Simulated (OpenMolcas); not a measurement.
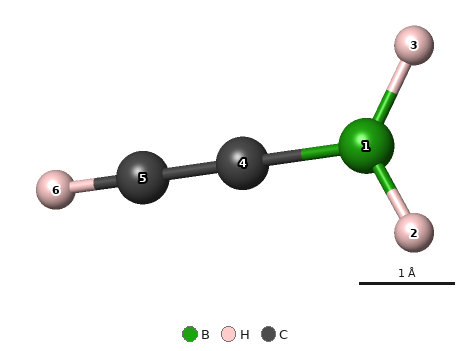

Figure 1. The structure as given in the input (ball-and-stick view, seen at a tilt; atoms are numbered from 1 in the order of the input). Bond lengths as drawn: B–C 1.50 Å, B–H 1.17 Å, C–C 1.21 Å and C–H 1.05 Å.

## C2H3B: single-point calculation (part 1 of 4)

The run: single-point calculation of C2H3B (BH2(CCH)). Method and program: CCSD(T)/cc-pVDZ-DK, RHF (OpenMolcas 26.06).

The geometry comes from this level: GFN2-xTB.

**Input file**
```
>>> EXPORT MOLCAS_PRINT=2

&GATEWAY
  Coord
  6
  angstrom
  B        0.568000       0.981560       0.005360
  H        1.733690       0.971960       0.100340
  H       -0.021130       1.988210      -0.085920
  C       -0.181700      -0.313780      -0.000530
  C       -0.784880      -1.359230      -0.006870
  H       -1.313990      -2.268710      -0.012390
  Basis=cc-pVDZ-DK
  Group=NoSym

&SEWARD

&SCF
  PrOrbitals=1

&RASSCF
  FileOrb=$Project.ScfOrb
  Spin=1
  Nactel=0 0 0
  Inactive=10
  Ras2=0
  OutOrbitals=Canonical
  OrbListing=NoCore

&MOTRA
  JobIph
  Frozen=3

&CCSDT
  CCT
  Triples=2
  Iterations=50
  Accuracy=1e-09
  Shift=0.5 0.5
  Extrapolation=5 4
```

Machine: 1 thread of Arm Neoverse V2, 24 GiB of memory available, shared host.

Run as:
```bash
export MOLCAS_MEM=1860
pymolcas job.input > job.log
```

**Log**
```
--- Start Module: gateway ---

                                              &GATEWAY

                       available to each process: 1.9 GB of memory, 1 thread

++    Symmetry information:
      ---------------------

                    Character Table for C1

                             E
                    a        1  x, y, xy, Rz, z, xz, Ry, yz, Rx, I
--

++    Basis set information:
      ----------------------

      Basis set label: B.CC-PVDZ-DK.........

      Electronic valence basis set:
      ------------------
      Associated Effective Charge   5.000000 au
      Associated Actual Charge      5.000000 au
      Nuclear Model: Point charge

      Shell  nPrim  nBasis  Cartesian Spherical Contaminant
         s       9       3        X
         p       4       2        X
         d       1       1                 X

      Basis set label: H.CC-PVDZ-DK.........

      Electronic valence basis set:
      ------------------
      Associated Effective Charge   1.000000 au
      Associated Actual Charge      1.000000 au
      Nuclear Model: Point charge

      Shell  nPrim  nBasis  Cartesian Spherical Contaminant
         s       4       2        X
         p       1       1        X

      Basis set label: C.CC-PVDZ-DK.........

      Electronic valence basis set:
      ------------------
      Associated Effective Charge   6.000000 au
      Associated Actual Charge      6.000000 au
      Nuclear Model: Point charge

      Shell  nPrim  nBasis  Cartesian Spherical Contaminant
         s       9       3        X
         p       4       2        X
         d       1       1                 X

      Basis set label: H.CC-PVDZ-DK.........

      Electronic valence basis set:
      ------------------
      Associated Effective Charge   1.000000 au
      Associated Actual Charge      1.000000 au
      Nuclear Model: Point charge

      Shell  nPrim  nBasis  Cartesian Spherical Contaminant
         s       4       2        X
         p       1       1        X
--

++    Molecular structure info:
      -------------------------

                    ************************************************
                    **** Cartesian Coordinates / bohr, angstrom ****
                    ************************************************

     Center  Label                x              y              z                     x              y              z
        1      B1               1.073364       1.854880       0.010129              0.568000       0.981560       0.005360
        2      H2               3.276199       1.836738       0.189615              1.733690       0.971960       0.100340
        3      H3              -0.039930       3.757172      -0.162365             -0.021130       1.988210      -0.085920
        4      C4              -0.343363      -0.592958      -0.001002             -0.181700      -0.313780      -0.000530
        5      C5              -1.483208      -2.568572      -0.012982             -0.784880      -1.359230      -0.006870
        6      H6              -2.483081      -4.287241      -0.023414             -1.313990      -2.268710      -0.012390

                    ***************************************
                    *    InterNuclear Distances / bohr    *
                    ***************************************

               1 B1            2 H2            3 H3            4 C4            5 C5            6 H6
    1 B1       0.000000
    2 H2       2.210209        0.000000
    3 H3       2.210859        3.848204        0.000000
    4 C4       2.828277        4.363599        4.363685        0.000000
    5 C5       5.109161        6.488433        6.490024        2.280886        0.000000
    6 H6       7.097540        8.409388        8.408381        4.269264        1.988385        0.000000

                    *******************************************
                    *    InterNuclear Distances / angstrom    *
                    *******************************************

               1 B1            2 H2            3 H3            4 C4            5 C5            6 H6
    1 B1       0.000000
    2 H2       1.169592        0.000000
    3 H3       1.169936        2.036382        0.000000
    4 C4       1.496660        2.309117        2.309163        0.000000
    5 C5       2.703652        3.433531        3.434373        1.206993        0.000000
    6 H6       3.755856        4.450057        4.449524        2.259197        1.052208        0.000000

                    **************************************
                    *    Valence Bond Angles / degree    *
                    **************************************
                          Atom centers                 Phi
                      2 H2       1 B1       3 H3       121.02
                      2 H2       1 B1       4 C4       119.50
                      3 H3       1 B1       4 C4       119.48
                      1 B1       4 C4       5 C5       179.89
                      4 C4       5 C5       6 H6       179.79

           ***************************************************************
           *              Valence Dihedral Angles / degree               *
           ***************************************************************
                    Atom centers                       Phi1     Phi2     Theta
           2 H2       1 B1       4 C4       5 C5        119.50   179.89   -49.38
           3 H3       1 B1       4 C4       5 C5        119.48   179.89   130.57
           1 B1       4 C4       5 C5       6 H6        179.89   179.79  -135.95
--

            Nuclear Potential Energy             47.01041120 au

--- Stop Module: gateway /rc=_RC_ALL_IS_WELL_ ---

--- Start Module: seward ---

                                              &SEWARD

                       available to each process: 1.9 GB of memory, 1 thread

               SEWARD will generate:
                  Multipole Moment integrals up to order  2
                  Kinetic Energy integrals
                  Nuclear Attraction integrals (point charge)
                  One-Electron Hamiltonian integrals
                  Velocity integrals
                  Orbital angular momentum around ( -0.2457  -0.4260  -0.0014 )
                  Velocity quadrupole around ( -0.2457  -0.4260  -0.0014 )
                  Two-Electron Repulsion integrals

                   Integrals are discarded if absolute value <: 1.00E-14
                   Integral cutoff threshold is set to       <: 1.00E-16

            Nuclear Potential Energy             47.01041120 au

      Basis set specifications :
      Symmetry species         a
      Basis functions           57

--- Stop Module: seward /rc=_RC_ALL_IS_WELL_ ---

--- Start Module: scf ---

                                                &SCF

                       available to each process: 1.9 GB of memory, 1 thread

++    Input section:
      --------------

      Header of the integral files:

      Cartesian coordinates in angstrom:
      -----------------------------------------------------
      No.  Label        X            Y            Z
      -----------------------------------------------------
       1   B1         0.56800000   0.98156000   0.00536000
       2   H2         1.73369000   0.97196000   0.10034000
       3   H3        -0.02113000   1.98821000  -0.08592000
       4   C4        -0.18170000  -0.31378000  -0.00053000
       5   C5        -0.78488000  -1.35923000  -0.00687000
       6   H6        -1.31399000  -2.26871000  -0.01239000
      -----------------------------------------------------
      Nuclear repulsion energy =   47.01041120
--

++    Orbital specifications:
      -----------------------

      Symmetry species               1
                                     a
      Frozen orbitals                0
      Occupied orbitals             10
      Secondary orbitals            47
      Deleted orbitals               0
      Total number of orbitals      57
      Number of basis functions     57
--

      Molecular charge                           0.000

++    Optimization specifications:
      ----------------------------

      SCF Algorithm: Conventional
      Minimized density differences are used
      Number of density matrices in core                 5
      Maximum number of NDDO SCF iterations            400
      Maximum number of HF SCF iterations              400
      Threshold for SCF energy change             1.00E-09
      Threshold for density matrix                1.00E-04
      Threshold for Fock matrix                   1.50E-04
      Threshold for linear dependence             1.00E-09
      Threshold at which DIIS is turned on        1.50E-01
      Maximum depth in the DIIS procedure                5
      Maximum depth in the BFGS Hessian update          30
      Threshold at which QNR/C2DIIS is turned on  7.50E-02
      Threshold for Norm(delta) (QNR/C2DIIS)      1.00E-03
      All orbitals punched on: SCFORB
--

      Input vectors read from INPORB
      Orbital file label: *Guess orbitals

++ Convergence information
                                   SCF        iterations: Energy and convergence statistics

Iter     Tot. SCF        One-elec.       Two-elec.     Energy      Max Dij or  Max Fij      DNorm      TNorm      AccCon     Time
         Energy          Energy          Energy        Change      Delta Norm                                                in Sec.
   1  -101.891994583  -226.444206649    77.541800869   0.00E+00    1.98E-01*   1.16E-01*    6.22E+00   6.40E+01   None         0.
   2  -102.082132786  -229.587160108    80.494616125  -1.90E-01*   6.33E-02*   3.47E-02*    2.85E+00   6.50E+01   EDIIS        0.
   3  -102.091635937  -228.979399909    79.877352775  -9.50E-03*   1.53E-02*   6.98E-03*    6.04E-01   6.48E+01   c2DIIS       0.
   4  -102.092571549  -229.175228155    80.072245410  -9.36E-04*   9.52E-03*   2.98E-03*    1.22E-01   6.49E+01   QNRc2DIIS    0.
   5  -102.092696247  -229.112183795    80.009076351  -1.25E-04*   3.80E-03*   1.63E-03*    3.99E-02   6.49E+01   QNRc2DIIS    0.
   6  -102.092731350  -229.126051009    80.022908462  -3.51E-05*   1.66E-03*   5.44E-04*    1.57E-02   6.49E+01   QNRc2DIIS    0.
   7  -102.092734127  -229.136533301    80.033387977  -2.78E-06*   4.89E-04    1.96E-04*    4.40E-03   6.49E+01   QNRc2DIIS    0.
   8  -102.092734781  -229.133923040    80.030777062  -6.54E-07*   7.95E-04    9.68E-05     9.69E-04   6.49E+01   QNRc2DIIS    0.
   9  -102.092735090  -229.133267292    80.030121005  -3.08E-07*   1.08E-04    2.17E-05     4.93E-04   6.49E+01   QNRc2DIIS    0.
  10  -102.092735099  -229.133409263    80.030262968  -9.23E-09*   2.33E-05    6.09E-06     1.02E-04   6.49E+01   QNRc2DIIS    0.
  11  -102.092735099  -229.133408774    80.030262478  -6.52E-10    3.21E-06    6.77E-07     2.53E-05   6.49E+01   QNRc2DIIS    0.

       Convergence after  11 Iterations
--

 *****************************************************************************************************************************
 *                                             SCF/KS-DFT Program, Final results                                             *
 *                                                       Final Results                                                       *
 *****************************************************************************************************************************

::    Total SCF energy                               -102.0927350994
      One-electron energy                            -229.1334087739
      Two-electron energy                              80.0302624779
      Nuclear repulsion energy                         47.0104111967
      Kinetic energy (interpolated)                   102.4035618221
      Virial theorem                                    0.9969646884
      Total spin, S(S+1)                                0.0000000000
      Total spin, S                                     0.0000000000
      Max non-diagonal density matrix element           0.0000039688
      Max non-diagonal Fock matrix element              0.0000004146

      All orbitals with orbital energies smaller than  E(LUMO)+0.5 are printed

++    Molecular orbitals:
      -------------------

      Title: SCF orbitals

      Molecular orbitals for symmetry species 1: a

          Orbital            1         2         3         4         5         6         7         8         9        10
          Energy          -11.2544  -11.2243   -7.6232   -1.0355   -0.7909   -0.7099   -0.5614   -0.5269   -0.4153   -0.3946
          Occ. No.          2.0000    2.0000    2.0000    2.0000    2.0000    2.0000    2.0000    2.0000    2.0000    2.0000

        1 B1     1s        -0.0002   -0.0005   -1.0018   -0.0133    0.0202   -0.0171   -0.0173    0.0000   -0.0000    0.0000
        2 B1     2s        -0.0008   -0.0022   -0.0109    0.1126   -0.5460    0.4244    0.1682   -0.0003    0.0000    0.0002
        3 B1     *s         0.0005    0.0033    0.0040   -0.0704    0.1782   -0.1336   -0.0741    0.0000    0.0000    0.0001
        4 B1     2px        0.0002    0.0009    0.0014   -0.0409    0.0837   -0.0024    0.3031    0.5185   -0.0130   -0.1798
        5 B1     *px       -0.0002   -0.0009    0.0005    0.0233   -0.0368    0.0067   -0.0926   -0.1612    0.0021    0.0689
        6 B1     2py        0.0003    0.0015    0.0024   -0.0708    0.1447   -0.0042    0.5212   -0.3018    0.0070    0.1039
        7 B1     *py       -0.0003   -0.0015    0.0009    0.0402   -0.0638    0.0114   -0.1594    0.0938   -0.0012   -0.0399
        8 B1     2pz        0.0000    0.0000    0.0000   -0.0003    0.0006   -0.0000    0.0023    0.0551    0.1606   -0.0191
        9 B1     *pz       -0.0000   -0.0000    0.0000    0.0002   -0.0003    0.0001   -0.0007   -0.0171   -0.0261    0.0073
       10 B1     *d2-       0.0001   -0.0007   -0.0001    0.0149   -0.0159   -0.0010   -0.0333    0.0052    0.0014   -0.0178
       11 B1     *d1-       0.0000   -0.0000    0.0001    0.0005    0.0000   -0.0006   -0.0016    0.0008   -0.0247   -0.0028
       12 B1     *d0        0.0000    0.0003    0.0009   -0.0050    0.0126   -0.0068    0.0042    0.0000   -0.0002   -0.0000
       13 B1     *d1+      -0.0000    0.0000   -0.0001   -0.0006   -0.0003    0.0011    0.0024    0.0005   -0.0143   -0.0018
       14 B1     *d2+      -0.0000    0.0004    0.0000   -0.0086    0.0091    0.0006    0.0191    0.0088    0.0022   -0.0311
       15 H2     1s         0.0001   -0.0003    0.0001    0.0337   -0.2004    0.2154    0.3959    0.4927    0.0001   -0.2316
       16 H2     *s        -0.0000    0.0001   -0.0014   -0.0145    0.0777   -0.0736   -0.0888   -0.1065    0.0000    0.0009
       17 H2     *px       -0.0000   -0.0000    0.0004   -0.0031    0.0122   -0.0116   -0.0174   -0.0180   -0.0002    0.0079
       18 H2     *py       -0.0000    0.0001    0.0000   -0.0020    0.0021    0.0007    0.0057   -0.0017    0.0001    0.0037
       19 H2     *pz       -0.0000   -0.0000    0.0000   -0.0002    0.0009   -0.0010   -0.0017   -0.0014    0.0028    0.0005
       20 H3     1s         0.0001   -0.0003    0.0001    0.0337   -0.2004    0.2154    0.3938   -0.4942    0.0001    0.2315
       21 H3     *s         0.0000    0.0001   -0.0014   -0.0144    0.0778   -0.0734   -0.0882    0.1068    0.0000   -0.0009
       22 H3     *px        0.0000    0.0001   -0.0002   -0.0003   -0.0043    0.0064    0.0135   -0.0076   -0.0002    0.0007
       23 H3     *py       -0.0000    0.0000    0.0003   -0.0037    0.0117   -0.0097   -0.0122    0.0165    0.0001   -0.0087
       24 H3     *pz        0.0000    0.0000   -0.0000    0.0001   -0.0009    0.0009    0.0016   -0.0013    0.0028    0.0004
       25 C4     1s         0.0587    0.9994    0.0005   -0.0308    0.0118    0.0078    0.0064   -0.0000   -0.0000   -0.0000
       26 C4     2s        -0.0037    0.0083   -0.0000    0.6263   -0.3596   -0.1437   -0.2573    0.0002    0.0003   -0.0008
       27 C4     *s         0.0023   -0.0062   -0.0119   -0.1941   -0.0777    0.0096   -0.0907    0.0002    0.0002    0.0001
       28 C4     2px        0.0008   -0.0005   -0.0001   -0.1162   -0.1592    0.1858   -0.2283    0.2100   -0.0502    0.4462
       29 C4     *px       -0.0002   -0.0001    0.0070    0.0700    0.0809   -0.0464    0.1166   -0.0337    0.0021   -0.0332
       30 C4     2py        0.0015   -0.0008   -0.0002   -0.2014   -0.2750    0.3220   -0.3960   -0.1202    0.0256   -0.2575
       31 C4     *py       -0.0003   -0.0002    0.0121    0.1214    0.1402   -0.0803    0.2020    0.0190   -0.0011    0.0189
       32 C4     2pz        0.0000   -0.0000   -0.0000   -0.0013   -0.0014    0.0017   -0.0021    0.0222    0.6129    0.0473
       33 C4     *pz       -0.0000    0.0000    0.0001    0.0007    0.0008   -0.0004    0.0011   -0.0036   -0.0257   -0.0035
       34 C4     *d2-       0.0002    0.0018   -0.0005    0.0212   -0.0125    0.0016   -0.0066    0.0009    0.0011   -0.0191
       35 C4     *d1-       0.0000    0.0000   -0.0000    0.0003   -0.0002   -0.0000   -0.0002    0.0001   -0.0187   -0.0029
       36 C4     *d0       -0.0001   -0.0011    0.0002   -0.0130    0.0069   -0.0014    0.0017   -0.0000   -0.0002   -0.0000
       37 C4     *d1+       0.0000   -0.0000    0.0000   -0.0000    0.0002    0.0000    0.0004    0.0001   -0.0108   -0.0019
       38 C4     *d2+      -0.0001   -0.0010    0.0003   -0.0122    0.0072   -0.0009    0.0038    0.0015    0.0017   -0.0330
       39 C5     1s         0.9992   -0.0619   -0.0000   -0.0313   -0.0122   -0.0055   -0.0026    0.0000   -0.0000    0.0000
       40 C5     2s         0.0079   -0.0037   -0.0000    0.6318    0.4118    0.1145    0.1258    0.0001   -0.0002    0.0011
       41 C5     *s        -0.0035    0.0033    0.0164   -0.1029    0.0420    0.0569    0.0976   -0.0000   -0.0000    0.0002
       42 C5     2px       -0.0005   -0.0008    0.0003    0.1172   -0.1033   -0.2886    0.1128    0.1522   -0.0447    0.5336
       43 C5     *px        0.0007    0.0003    0.0042   -0.0275    0.0694    0.1071   -0.0019   -0.0154    0.0018    0.0010
       44 C5     2py       -0.0009   -0.0013    0.0005    0.2033   -0.1776   -0.4981    0.1945   -0.0889    0.0225   -0.3093
       45 C5     *py        0.0012    0.0005    0.0073   -0.0479    0.1197    0.1848   -0.0031    0.0090   -0.0009   -0.0007
       46 C5     2pz       -0.0000   -0.0000    0.0000    0.0012   -0.0010   -0.0031    0.0013    0.0162    0.5442    0.0567
       47 C5     *pz        0.0000    0.0000    0.0000   -0.0003    0.0007    0.0011   -0.0000   -0.0016   -0.0224    0.0001
       48 C5     *d2-       0.0025   -0.0001    0.0004    0.0148    0.0091    0.0036    0.0006    0.0068   -0.0017    0.0145
       49 C5     *d1-       0.0000   -0.0000    0.0000    0.0001    0.0001    0.0000    0.0000    0.0010    0.0298    0.0022
       50 C5     *d0       -0.0018    0.0000   -0.0002   -0.0108   -0.0068   -0.0021   -0.0004    0.0000    0.0003    0.0000
       51 C5     *d1+       0.0000    0.0000    0.0000    0.0002    0.0002   -0.0000    0.0000    0.0007    0.0171    0.0015
```

Cost: the OpenMolcas run behind this (6 atoms in its input) took 11 s on one thread of Arm Neoverse V2. The machine was shared with other jobs.
